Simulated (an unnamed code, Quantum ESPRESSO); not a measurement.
# NbN(001), 4 layers against a metal electrode: the electrode's level over the Fermi level at a withheld member of a series

**Set-up.** Quantum ESPRESSO 7.5, PBE, GBRV ultrasoft. The slab is relaxed neutral, then held. ESM with bc3: vacuum below and a metal electrode about 6 Å above the top atoms. Cold smearing of 0.02 Ry. Charges are set per cell from the starting area. The slabs take the lattice constants of the bulk relaxed by the same program. The series steps the charge of the slab (positive: electrons removed).

| charge of the slab | electrode's level over the Fermi level (eV) |
| --- | --- |
| 1 ×10¹³ e/cm² | 3.991 |
| 2 ×10¹³ e/cm² | 4.800 |
| 3 ×10¹³ e/cm² | 5.623 |
| 4.5 ×10¹³ e/cm² | 6.876 |
| 6 ×10¹³ e/cm² | 8.147 |
| 7 ×10¹³ e/cm² | 9.003 |

To predict: What is the electrode's level over the Fermi level at 8 ×10¹³ e/cm²?

**Fit.** The rows at 6 ×10¹³ e/cm² and 7 ×10¹³ e/cm² give a slope of (9.003 − (8.147))/(7 − (6)) = 0.856, so a straight line gives 9.859 eV. A parabola through these and the row at 4.5 ×10¹³ e/cm² gives 9.866 eV.

What the calculation gave: 9.866 eV. The line misses by −0.007 and the parabola by 0.000 eV. Both misses are under 5 % of the step from the nearer row.

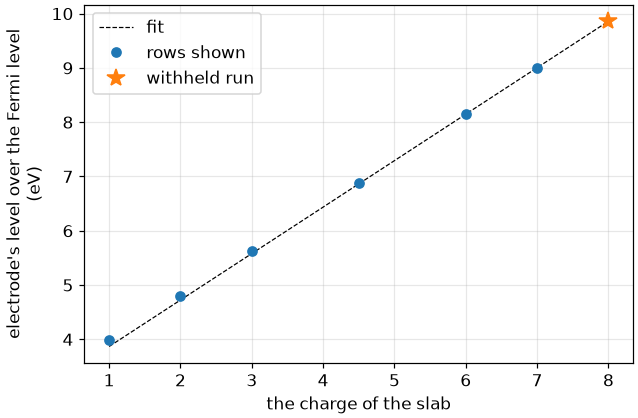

The rows shown, the fit and the withheld run.

Caveats: Vacuum fills the gap; ions don't answer the charge; added electrons can spill towards the electrode at the most negative charges. Members without a usable value, or on the other side of zero field or charge, are not listed.

Wall times in the study that this comes from, which may hold more runs than are used here (Quantum ESPRESSO's pw.x, SCF, PBE, NbN, 8 atoms, k-mesh 10×10×1, cutoff 40 Ry): 10 runs, 96 s to 2.9 min each, on 4 MPI ranks of Intel Xeon Platinum 8488C (Sapphire Rapids), shared host.
